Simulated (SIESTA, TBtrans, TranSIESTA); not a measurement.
# Transport through 4 layers of Pd in Ag(100), on the host's in-plane sites (relaxed at zero bias, lead layers held), part 3 of 4

Which level of theory is enough for the transmission of 4 layers of Pd in Ag(100), on the host's in-plane sites (relaxed at zero bias, lead layers held)? The current runs along the third cell vector; the first and last atoms are layers of the leads.

SIESTA 5.4.2, TranSIESTA 5.4.2 and TBtrans 5.4.2; PBE, numerical atomic orbitals (DZP), PseudoDojo norm-conserving files converted to PSML; other levels are named step by step (the session's first sound run).

So far, conductance (G₀): step 5 (transmission at zero bias, case PBE, DZP) 0.557. Also open channels of the lead: step 5 0.904.

In doubt: a PseudoDojo file used here is known to give poor structures and forces (steps 6, 7, 10, 11, 12), which bears on pressures, cells, forces and phonons.

### Step 6. The junction at zero bias, case periodic cell

This step: PBE, numerical atomic orbitals (DZP), PseudoDojo norm-conserving files converted to PSML; periodic run of the junction (SIESTA 5.4.2).

Changed here: periodic cell. A periodic run needs no contour and no self-energies in its cycle; at zero bias it agrees with the open one where the leads screen well.

DEV.fdf

```
SystemLabel DEV
NumberOfAtoms 16
NumberOfSpecies 2
%block ChemicalSpeciesLabel
  1 47 Ag
  2 46 Pd
%endblock ChemicalSpeciesLabel
LatticeConstant 1.0 Ang
%block LatticeVectors
  2.934493 0.000000 0.000000
  0.000000 2.934493 0.000000
  0.000000 0.000000 32.002684
%endblock LatticeVectors
AtomicCoordinatesFormat Ang
%block AtomicCoordinatesAndAtomicSpecies
  0.000000 0.000000 1.037500 1
  1.467247 1.467247 3.112500 1
  0.000000 0.000000 5.187500 1
  1.467247 1.467247 7.262500 1
  -0.000001 -0.000001 9.333369 1
  1.467247 1.467246 11.371735 1
  0.000001 0.000001 13.266645 2
  1.467246 1.467246 15.092366 2
  0.000000 0.000000 16.910315 2
  1.467245 1.467245 18.736032 2
  -0.000088 -0.000088 20.631136 1
  1.467246 1.467246 22.669323 1
  0.000000 0.000000 24.740184 1
  1.467247 1.467247 26.815184 1
  0.000000 0.000000 28.890184 1
  1.467247 1.467247 30.965184 1
%endblock AtomicCoordinatesAndAtomicSpecies
XC.Functional GGA
XC.Authors PBE
PAO.BasisSize DZP
PAO.EnergyShift 0.01 Ry
PAO.SplitNorm 0.15
Mesh.Cutoff 300 Ry
ElectronicTemperature 300 K
Spin non-polarized
MaxSCFIterations 200
SCF.MustConverge true
SCF.DM.Tolerance 0.0001
SCF.H.Tolerance 0.001 eV
SCF.Mixer.Method Pulay
SCF.Mixer.Weight 0.05
SCF.Mixer.History 10
WriteMullikenPop 1
%block kgrid.MonkhorstPack
  10 0 0 0.0
  0 10 0 0.0
  0 0 2 0.0
%endblock kgrid.MonkhorstPack
%block TS.Elecs
  Left
  Right
%endblock TS.Elecs
%block TS.Elec.Left
  HS ELEC.TSHS
  DM-init bulk
  chemical-potential Left
  semi-inf-direction -A3
  electrode-position 1
  bulk true
  Eta 0.0001 eV
  Out-of-core true
  tbt.Out-of-core false
%endblock TS.Elec.Left
%block TS.Elec.Right
  HS ELEC.TSHS
  DM-init bulk
  chemical-potential Right
  semi-inf-direction +A3
  electrode-position end -1
  bulk true
  Eta 0.0001 eV
  Out-of-core true
  tbt.Out-of-core false
%endblock TS.Elec.Right
%block TS.ChemPots
  Left
  Right
%endblock TS.ChemPots
%block TS.ChemPot.Left
  mu V/2
  contour.eq
    begin
      C-Left
      T-Left
    end
%endblock TS.ChemPot.Left
%block TS.Contour.C-Left
  part circle
  from -110.0 eV + V/2 to -10 kT + V/2
  points 40
  method g-legendre
%endblock TS.Contour.C-Left
%block TS.Contour.T-Left
  part tail
  from prev to inf
  points 10
  method g-fermi
%endblock TS.Contour.T-Left
%block TS.ChemPot.Right
  mu -V/2
  contour.eq
    begin
      C-Right
      T-Right
    end
%endblock TS.ChemPot.Right
%block TS.Contour.C-Right
  part circle
  from -110.0 eV - V/2 to -10 kT - V/2
  points 40
  method g-legendre
%endblock TS.Contour.C-Right
%block TS.Contour.T-Right
  part tail
  from prev to inf
  points 10
  method g-fermi
%endblock TS.Contour.T-Right
TS.Elecs.Neglect.Principal true
TS.Contours.Eq.Pole 2.5 eV
%block TS.Contours.nEq
  neq
%endblock TS.Contours.nEq
%block TS.Contour.nEq.neq
  part line
  from -|V|/2 - 5 kT to |V|/2 + 5 kT
  delta 0.02 eV
  method mid-rule
%endblock TS.Contour.nEq.neq
Diag.ParallelOverK true
SaveElectrostaticPotential true
DM.UseSaveDM true
SolutionMethod diagon
TS.HS.Save true
```

The run is started by

```bash
$ OMP_NUM_THREADS=1 mpirun -n 4 siesta DEV.fdf > periodic.scf0.out
```

The log of the run:

```text
[...]
initatomlists: Number of atoms, orbitals, and projectors:     16   304   288
siesta: k-grid: Number of k-points = 116
Attempting to read DM from file... Failed...
InitMesh: MESH = 32 x 32 x 360 = 368640
[...]
iscf     Eharris(eV)        E_KS(eV)     FreeEng(eV)     dDmax    Ef(eV) dHmax(eV)
[...]
scf:   27   -65349.059266   -65349.059262   -65349.091547  0.000040 -2.925737  0.002038
   scf:   28   -65349.059271   -65349.059267   -65349.091548  0.000051 -2.925632  0.002181
   scf:   29   -65349.059279   -65349.059273   -65349.091548  0.000050 -2.925690  0.001751
   scf:   30   -65349.059274   -65349.059273   -65349.091548  0.000044 -2.925745  0.000970
[...]
SCF Convergence by DM+H criterion
max |DM_out - DM_in|         :     0.0000439501
max |H_out - H_in|      (eV) :     0.0009696790
SCF cycle converged after 30 iterations
siesta:         Total =  -65349.059273
siesta:         Fermi =      -2.925745
Job completed
```

Wall time 2.1 min (4 MPI ranks of Arm Neoverse V1, shared host); peak memory 1 GiB.

Counted from each run's Fermi level, the end layer's on-site energies lie 0.013 eV from those of the bulk electrode, a small step on average.

### Step 7. Transmission at zero bias, case periodic cell

This step: PBE, numerical atomic orbitals (DZP), PseudoDojo norm-conserving files converted to PSML; Hamiltonian of the periodic cell between leads' self-energies (TBtrans 5.4.2).

TBT.fdf

```
TS.Voltage 0 eV
TBT.HS DEV.TSHS
%block TBT.k
  18 0 0 0.0
  0 18 0 0.0
  0 0 1 0.0
%endblock TBT.k
%block TBT.Contour.line
  from -1.02 eV to 1.02 eV
  delta 0.04 eV
  method mid-rule
%endblock TBT.Contour.line
TBT.T.Bulk true
TBT.DOS.Gf true
TBT.T.Eig 0
TBT.Elecs.Eta 0.0001 eV
%include DEV.fdf
```

The run is started by

```bash
$ OMP_NUM_THREADS=1 mpirun -n 4 tbtrans TBT.fdf > periodic.tbt0.out
```

The log of the run:

```text
[set-up: chosen lines alone; mixer, timer, moment and ruler lines and repeats of a warning are left out throughout]
                           *  WELCOME TO TBtrans  *
reinit: Reading from file TBT.fdf
reinit: System Label: DEV
tbt: Number of transport k-points = 164
tbt: Electronic temperature (reference)             =  300.0000 K
tbt: No applied bias
tbt:           >> Electrodes <<
tbt: >> Left
tbt:   Chemical shift                               =    0.000000 eV
tbt:   Electronic temperature                       =  300.000000 K
[...]
tbt:   Chemical shift                               =    0.000000 eV
tbt:   Electronic temperature                       =  300.000000 K
tbt:   Electrode self-energy imaginary Eta          =  0.1000E-03 eV
ts:              >> TBtrans contour <<
 Left principal cell is perfect!
 Right principal cell is perfect!
Region (8): [A]-device
  [ 5 -- 12 ]
  [ 1 -- 4 ]
  [ 5 -- 8 ]
  [ 13 -- 16 ]
  [ 9 -- 12 ]
Region (3): [TRI] device region
tbt: [memory] sum of electrode and sparse: 5.954 MB
tbt: Estimated file size of DEV.TBT.nc: 9.805 MB
[...]
Currents (ensure entire Fermi function window):
Left -> Right, V [V] / I [A]:  0.00000     V /  0.00000     A
Left -> Right, V [V] / P [W]:  0.00000     V /  0.00000     W
```

The job ended after 1.8 min (4 MPI ranks; peak memory 0.23 GiB).

One spin. Table of transmission by energy, zero at the Fermi level:

| energy (eV) | transmission |
| --- | --- |
| -1.000 | 0.412 |
| -0.840 | 0.458 |
| -0.680 | 0.487 |
| -0.520 | 0.599 |
| -0.400 | 0.655 |
| -0.320 | 0.663 |
| -0.240 | 0.552 |
| -0.120 | 0.583 |
| -0.080 | 0.566 |
| 0.000 | 0.518 |
| 0.080 | 0.607 |
| 0.240 | 0.659 |
| 0.400 | 0.696 |
| 0.520 | 0.713 |
| 0.680 | 0.714 |
| 0.840 | 0.717 |
| 1.000 | 0.761 |

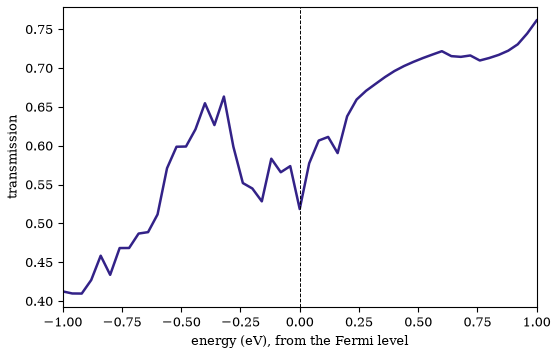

Transmission against energy.

The conductance is 0.557 G0, within 0.5 % of that of the case PBE, DZP. Per area that is a resistance of 0.00199 Ω µm², or 0.769 fΩ m² once the contact resistance of the lead's 0.9070 channels (thermal mean) is taken off.

### Step 8. The junction at zero bias, case functional LDA

This step: LDA, numerical atomic orbitals (DZP), PseudoDojo norm-conserving files converted to PSML; open system by non-equilibrium Green functions (TranSIESTA 5.4.2).

Changed here: functional LDA. The functional moves the levels of the channel against the Fermi level. The electrode was run again at this level first.

Changes to DEV.fdf since step 6:

```diff
@@ -32,4 +32,4 @@
 %endblock AtomicCoordinatesAndAtomicSpecies
-XC.Functional GGA
-XC.Authors PBE
+XC.Functional LDA
+XC.Authors PW92
 PAO.BasisSize DZP
@@ -42,4 +42,6 @@
 SCF.MustConverge true
-SCF.DM.Tolerance 0.0001
-SCF.H.Tolerance 0.001 eV
+SCF.DM.Tolerance 0.002
+SCF.H.Tolerance 0.03 eV
+TS.SCF.DM.Tolerance 0.0001
+TS.SCF.H.Tolerance 2.205e-04 Ry
 SCF.Mixer.Method Pulay
@@ -137,3 +139,5 @@
 DM.UseSaveDM true
-SolutionMethod diagon
-TS.HS.Save true
+SolutionMethod transiesta
+TS.Voltage 0 eV
+TS.SCF.dQ.Converge false
+TS.Contours.nEq.Eta 0.005 eV
```

The run is started by

```bash
$ OMP_NUM_THREADS=1 mpirun -n 4 siesta DEV.fdf > lda.scf0.out
```

The log of the run:

```text
[...]
initatomlists: Number of atoms, orbitals, and projectors:     16   304   288
siesta: k-grid: Number of k-points = 116
ts: Voltage                                         =    0.0000 Volts
Attempting to read DM, EDM from TSDE file... Failed...
Attempting to read DM from file... Failed...
InitMesh: MESH = 32 x 32 x 360 = 368640
[...]
iscf     Eharris(eV)        E_KS(eV)     FreeEng(eV)     dDmax    Ef(eV) dHmax(eV)
[...]
ts-scf:   20   -76260.200976   -76260.219217   -76260.219217  0.000205 -3.203304  0.009061
[...]
ts-scf:   22   -76260.218856   -76260.221723   -76260.221723  0.000063 -3.203304  0.005457
ts-q:   147.610    75.613     0.388    75.613     0.388  0.247E-03
ts-scf:   23   -76260.229563   -76260.225650   -76260.225650  0.000049 -3.203304  0.002391
[...]
SCF Convergence by DM+H criterion
max |DM_out - DM_in|         :     0.0000494001
max |H_out - H_in|      (eV) :     0.0023913201
     Q(TS) - Q(dev)          :     0.0002474546
SCF cycle converged after 23 iterations
Total charge                  [Q]  :    300.00025
Excess charge                [dQ]  :  2.47455E-04
siesta:         Total =  -65279.827983
siesta:         Fermi =      -3.203304
Job completed
```

Run time: 5.2 min. Hardware: 4 MPI ranks; peak memory 1 GiB.

The open region is not held to a fixed charge; it ends 2.5e-4 electron over neutrality, which is small.

### Step 9. Transmission at zero bias, case functional LDA

This step: LDA, numerical atomic orbitals (DZP), PseudoDojo norm-conserving files converted to PSML; open system by non-equilibrium Green functions (TBtrans 5.4.2).

Changes to TBT.fdf since step 7:

```diff
@@ -1,3 +1,2 @@
 TS.Voltage 0 eV
-TBT.HS DEV.TSHS
 %block TBT.k
```

The run is started by

```bash
$ OMP_NUM_THREADS=1 mpirun -n 4 tbtrans TBT.fdf > lda.tbt0.out
```

The log of the run:

```text
[set-up: chosen lines alone; mixer, timer, moment and ruler lines and repeats of a warning are left out throughout]
                           *  WELCOME TO TBtrans  *
reinit: Reading from file TBT.fdf
reinit: System Label: DEV
tbt: Number of transport k-points = 164
tbt: Electronic temperature (reference)             =  300.0000 K
tbt: No applied bias
tbt:           >> Electrodes <<
tbt: >> Left
tbt:   Chemical shift                               =    0.000000 eV
tbt:   Electronic temperature                       =  300.000000 K
[...]
tbt:   Chemical shift                               =    0.000000 eV
tbt:   Electronic temperature                       =  300.000000 K
tbt:   Electrode self-energy imaginary Eta          =  0.1000E-03 eV
ts:              >> TBtrans contour <<
 Left principal cell is perfect!
 Right principal cell is perfect!
Region (8): [A]-device
  [ 5 -- 12 ]
  [ 1 -- 4 ]
  [ 5 -- 8 ]
  [ 13 -- 16 ]
  [ 9 -- 12 ]
Region (3): [TRI] device region
tbt: [memory] sum of electrode and sparse: 5.715 MB
tbt: Estimated file size of DEV.TBT.nc: 9.805 MB
[...]
Currents (ensure entire Fermi function window):
Left -> Right, V [V] / I [A]:  0.00000     V /  0.00000     A
Left -> Right, V [V] / P [W]:  0.00000     V /  0.00000     W
```

Run time: 1.8 min. Hardware: 4 MPI ranks; peak memory 0.23 GiB.

One spin. Table of transmission by energy, zero at the Fermi level:

| energy (eV) | transmission |
| --- | --- |
| -1.000 | 0.396 |
| -0.840 | 0.464 |
| -0.680 | 0.487 |
| -0.520 | 0.595 |
| -0.400 | 0.654 |
| -0.320 | 0.664 |
| -0.240 | 0.571 |
| -0.120 | 0.591 |
| -0.080 | 0.581 |
| 0.000 | 0.527 |
| 0.080 | 0.615 |
| 0.240 | 0.674 |
| 0.400 | 0.707 |
| 0.520 | 0.722 |
| 0.680 | 0.724 |
| 0.840 | 0.728 |
| 1.000 | 0.774 |

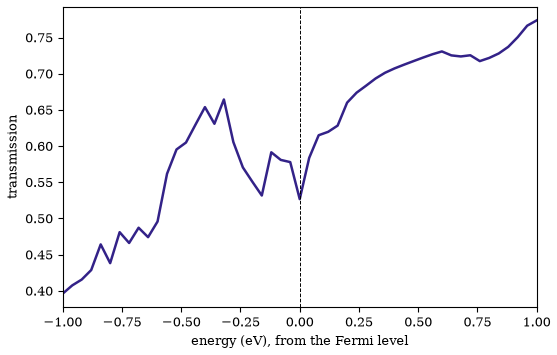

Transmission, plotted against energy.

The conductance is 0.565 G0, 1.4 % over that of the case PBE, DZP. Per area that is a resistance of 0.00197 Ω µm², or 0.742 fΩ m² once the contact resistance of the lead's 0.9070 channels (thermal mean) is taken off.

### Step 10. Self-consistent junction, 0 V, case energy shift 0.02 Ry

This step: PBE, numerical atomic orbitals (DZP), PseudoDojo norm-conserving files converted to PSML; open system by non-equilibrium Green functions (TranSIESTA 5.4.2).

Changed here: energy shift 0.02 Ry. The energy shift sets how far the orbitals reach: a smaller one gives longer tails, which matter for tunnelling. The electrode was run again at this level first.

Changes to DEV.fdf since step 8:

```diff
@@ -32,6 +32,6 @@
 %endblock AtomicCoordinatesAndAtomicSpecies
-XC.Functional LDA
-XC.Authors PW92
+XC.Functional GGA
+XC.Authors PBE
 PAO.BasisSize DZP
-PAO.EnergyShift 0.01 Ry
+PAO.EnergyShift 0.02 Ry
 PAO.SplitNorm 0.15
```

The run is started by

```bash
$ OMP_NUM_THREADS=1 mpirun -n 4 siesta DEV.fdf > short.scf0.out
```

The log of the run:

```text
[...]
initatomlists: Number of atoms, orbitals, and projectors:     16   304   288
siesta: k-grid: Number of k-points = 116
ts: Voltage                                         =    0.0000 Volts
Attempting to read DM, EDM from TSDE file... Failed...
Attempting to read DM from file... Failed...
InitMesh: MESH = 32 x 32 x 360 = 368640
[...]
iscf     Eharris(eV)        E_KS(eV)     FreeEng(eV)     dDmax    Ef(eV) dHmax(eV)
[...]
ts-scf:   14   -76443.863588   -76443.868859   -76443.868859  0.000094 -2.049134  0.100123
[...]
ts-scf:   16   -76443.870974   -76443.871343   -76443.871343  0.000002 -2.049134  0.003366
ts-q:   147.648    75.644     0.354    75.644     0.354  0.152E-02
ts-scf:   17   -76443.870870   -76443.871109   -76443.871109  0.000006 -2.049134  0.002034
[...]
SCF Convergence by DM+H criterion
max |DM_out - DM_in|         :     0.0000059559
max |H_out - H_in|      (eV) :     0.0020344140
     Q(TS) - Q(dev)          :     0.0015235352
SCF cycle converged after 17 iterations
Total charge                  [Q]  :    300.00152
Excess charge                [dQ]  :  1.52354E-03
siesta:         Total =  -65332.460210
siesta:         Fermi =      -2.049134
Job completed
```

Wall time 3.9 min (4 MPI ranks); peak memory 0.93 GiB.

The open region is not held to a fixed charge; it ends 0.0015 electron over neutrality, which is small. The largest force on an atom between the electrode layers and over 3 Å from them is 0.45 eV/Å.

### Step 11. Transmission at zero bias, case energy shift 0.02 Ry

This step: PBE, numerical atomic orbitals (DZP), PseudoDojo norm-conserving files converted to PSML; open system by non-equilibrium Green functions (TBtrans 5.4.2).

TBT.fdf is that of step 9.

The run is started by

```bash
$ OMP_NUM_THREADS=1 mpirun -n 4 tbtrans TBT.fdf > short.tbt0.out
```

The log of the run:

```text
[set-up: chosen lines alone; mixer, timer, moment and ruler lines and repeats of a warning are left out throughout]
                           *  WELCOME TO TBtrans  *
reinit: Reading from file TBT.fdf
reinit: System Label: DEV
tbt: Number of transport k-points = 164
tbt: Electronic temperature (reference)             =  300.0000 K
tbt: No applied bias
tbt:           >> Electrodes <<
tbt: >> Left
tbt:   Chemical shift                               =    0.000000 eV
tbt:   Electronic temperature                       =  300.000000 K
[...]
tbt:   Chemical shift                               =    0.000000 eV
tbt:   Electronic temperature                       =  300.000000 K
tbt:   Electrode self-energy imaginary Eta          =  0.1000E-03 eV
ts:              >> TBtrans contour <<
 Left principal cell is perfect!
 Right principal cell is perfect!
Region (8): [A]-device
  [ 5 -- 12 ]
  [ 1 -- 4 ]
  [ 5 -- 8 ]
  [ 13 -- 16 ]
  [ 9 -- 12 ]
Region (3): [TRI] device region
tbt: [memory] sum of electrode and sparse: 4.874 MB
tbt: Estimated file size of DEV.TBT.nc: 9.804 MB
[...]
Currents (ensure entire Fermi function window):
Left -> Right, V [V] / I [A]:  0.00000     V /  0.00000     A
Left -> Right, V [V] / P [W]:  0.00000     V /  0.00000     W
```

Elapsed: 1.8 min, on 4 MPI ranks; peak memory 0.23 GiB.

One spin. The transmission by energy, zero at the Fermi level:

| energy (eV) | transmission |
| --- | --- |
| -1.000 | 0.404 |
| -0.840 | 0.444 |
| -0.680 | 0.494 |
| -0.520 | 0.594 |
| -0.400 | 0.633 |
| -0.320 | 0.663 |
| -0.240 | 0.545 |
| -0.120 | 0.589 |
| -0.080 | 0.571 |
| 0.000 | 0.519 |
| 0.080 | 0.615 |
| 0.240 | 0.671 |
| 0.400 | 0.707 |
| 0.520 | 0.722 |
| 0.680 | 0.723 |
| 0.840 | 0.734 |
| 1.000 | 0.766 |

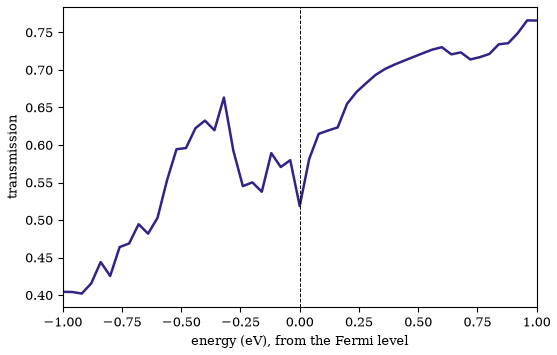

Transmission, plotted against energy.

The conductance is 0.561 G0, 0.68 % over that of the case PBE, DZP. Per area that is a resistance of 0.00198 Ω µm², or 0.755 fΩ m² once the contact resistance of the lead's 0.9065 channels (thermal mean) is taken off.

### Step 12. The junction at zero bias, case two zetas on s and p semicore shells

This step: PBE, numerical atomic orbitals (DZP), PseudoDojo norm-conserving files converted to PSML; open system by non-equilibrium Green functions (TranSIESTA 5.4.2).

Changed here: two zetas on s and p semicore shells. A second zeta on the semicore shells lowers the energy and can shift d bands. The electrode was run again at this level first.

Changes to DEV.fdf since step 10:

```diff
@@ -35,3 +35,3 @@
 PAO.BasisSize DZP
-PAO.EnergyShift 0.02 Ry
+PAO.EnergyShift 0.01 Ry
 PAO.SplitNorm 0.15
@@ -50,2 +50,22 @@
 WriteMullikenPop 1
+%block PAO.Basis
+Ag 4
+  n=4 0 2
+    0.0 0.0
+  n=5 0 2 P 1
+    0.0 0.0
+  n=4 1 2
+    0.0 0.0
+  n=4 2 2
+    0.0 0.0
+Pd 4
+  n=4 0 2
+    0.0 0.0
+  n=5 0 2 P 1
+    0.0 0.0
+  n=4 1 2
+    0.0 0.0
+  n=4 2 2
+    0.0 0.0
+%endblock PAO.Basis
 %block kgrid.MonkhorstPack
```

The run is started by

```bash
$ OMP_NUM_THREADS=1 mpirun -n 4 siesta DEV.fdf > semicore.scf0.out
```

The log of the run:

```text
[...]
initatomlists: Number of atoms, orbitals, and projectors:     16   368   288
siesta: k-grid: Number of k-points = 116
ts: Voltage                                         =    0.0000 Volts
Attempting to read DM, EDM from TSDE file... Failed...
Attempting to read DM from file... Failed...
InitMesh: MESH = 32 x 32 x 360 = 368640
[...]
iscf     Eharris(eV)        E_KS(eV)     FreeEng(eV)     dDmax    Ef(eV) dHmax(eV)
[...]
ts-scf:   25   -76487.440293   -76487.485608   -76487.485608  0.000598 -2.756365  0.001066
[...]
ts-scf:   27   -76487.481783   -76487.485394   -76487.485394  0.000131 -2.756365  0.008756
ts-q:   147.845    75.852     0.152    75.852     0.152 -0.218E-03
ts-scf:   28   -76487.496009   -76487.490720   -76487.490720  0.000048 -2.756365  0.001985
[...]
SCF Convergence by DM+H criterion
max |DM_out - DM_in|         :     0.0000482183
max |H_out - H_in|      (eV) :     0.0019853307
     Q(TS) - Q(dev)          :    -0.0002179553
SCF cycle converged after 28 iterations
Total charge                  [Q]  :    299.99978
Excess charge                [dQ]  : -2.17955E-04
siesta:         Total =  -65352.162283
siesta:         Fermi =      -2.756365
Job completed
```

Elapsed: 8.5 min, on 4 MPI ranks; peak memory 1.1 GiB.

The open region is not held to a fixed charge; it ends 2.2e-4 electron under neutrality, which is small.

(Continued in part 4 of 4.)

[Logs are printed without paths, hosts, clocks, repeated set-up lines and the standing remarks that a program may print on its own settings, such as how far it seeks lower states.]

[Hosts, paths, dates, database ids (printed as entryN), source tags and the programs' standing remarks are cut or masked in the printed files.]

[The hand estimate by Mott's formula is printed only where it lies within 25 % of the full integral.]
